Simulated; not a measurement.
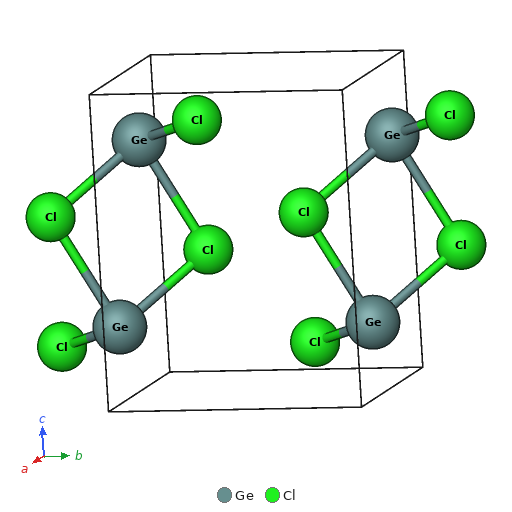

System: GeCl₂, space group P-1 (No. 2) (cell built by us, not taken from a database). The picture shows the conventional cell.

Input of the run:
```
crystal:
  lattice:
    - [6.1222722185, -0.0402187799, 0.2070650298]
    - [1.3155507457, 6.4674909167, 0.7011741923]
    - [2.747697698, 0.3978422643, 8.2397242757]
  atoms:
    - { symbol: Ge, position: [0.9957621515, 0.2330191971, 0.3622669553] }
    - { symbol: Ge, position: [0.9957646432, 0.233016086, 0.8622469382] }
    - { symbol: Ge, position: [0.0042353568, 0.766983914, 0.1377530618] }
    - { symbol: Ge, position: [0.0042378485, 0.7669808029, 0.6377330447] }
    - { symbol: Cl, position: [0.7153924501, 0.1513116814, 0.2673198637] }
    - { symbol: Cl, position: [0.7154015402, 0.1513078354, 0.7672940758] }
    - { symbol: Cl, position: [0.7698621164, 0.5932875885, 0.4033971314] }
    - { symbol: Cl, position: [0.7698656435, 0.5932937183, 0.9033778168] }
    - { symbol: Cl, position: [0.2301378836, 0.4067124115, 0.5966028686] }
    - { symbol: Cl, position: [0.2301343565, 0.4067062817, 0.0966221832] }
    - { symbol: Cl, position: [0.2845984598, 0.8486921646, 0.2327059242] }
    - { symbol: Cl, position: [0.2846075499, 0.8486883186, 0.7326801363] }
basis:
  ecutwfc: 420
kpoints:
  mp_grid: { grid: [4, 4, 4] }
hamiltonian:
  xc: pbe
  dispersion: d3bj
scf:
  occupations: { method: fixed }
output:
  eigenvalues: true
phonons:
  method: dfpt
  dielectric: true
  rigid_motions: translations
```

Command:
```bash
dft run input.yaml --threads 4 --pin off --max-ram 8192MiB --backend cpu --events-out ev --progress --plain --runs-dir out
```

How it was computed, with an electronic-structure code: optical phonons of an insulator on the approach to the zone centre along x, y and z with the field of polar modes, imaginary frequencies are negative, field response on a mesh refined by the program; plane waves with PAW datasets. Level: PBE with D3(BJ), no spin polarisation.

```json
{"setting": "wave cutoff", "value": "420 eV"}
{"setting": "k mesh", "value": "4×4×4"}
{"setting": "occupations", "value": "fixed"}
{"setting": "pressure", "value": "0 GPa"}
```

Predict the polar optical modes, transverse and longitudinal, for each direction of approach to the zone centre.

Along x the polar lines lie at 65.8, 109.6, 141.2, 183.6, 233.7, 313.2 cm⁻¹; along y the polar lines lie at 132.2, 154.1, 225.1, 264.5, 280.6 cm⁻¹; along z the polar lines lie at 62.4, 115.9, 149.8, 180.4, 257.8, 304.2 cm⁻¹ (lines above 2 % of the strongest).

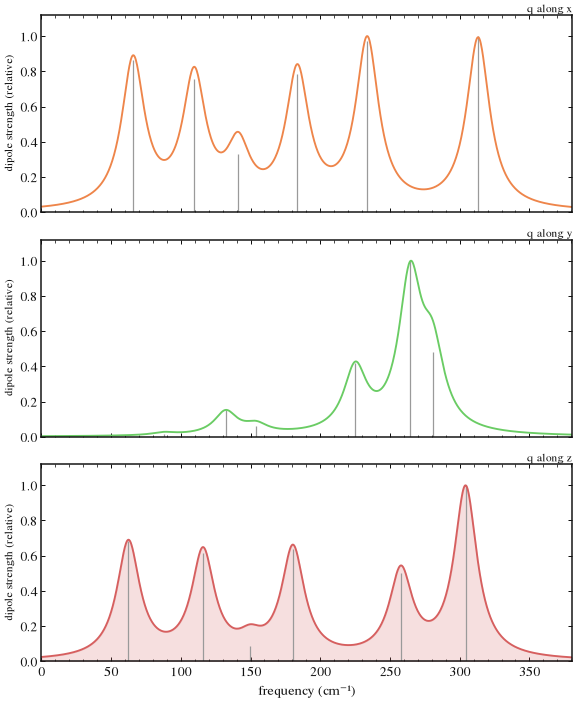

Lines are broadened by Lorentzians of 20 cm⁻¹ full width; each panel is scaled to its strongest line.

Timing: the PBE+D3(BJ) phonon run behind this took 16 min (wall time) on 4 threads of Arm Neoverse V1, with a peak memory of 4.3 GiB. The host was shared with other jobs. The program was a development build.
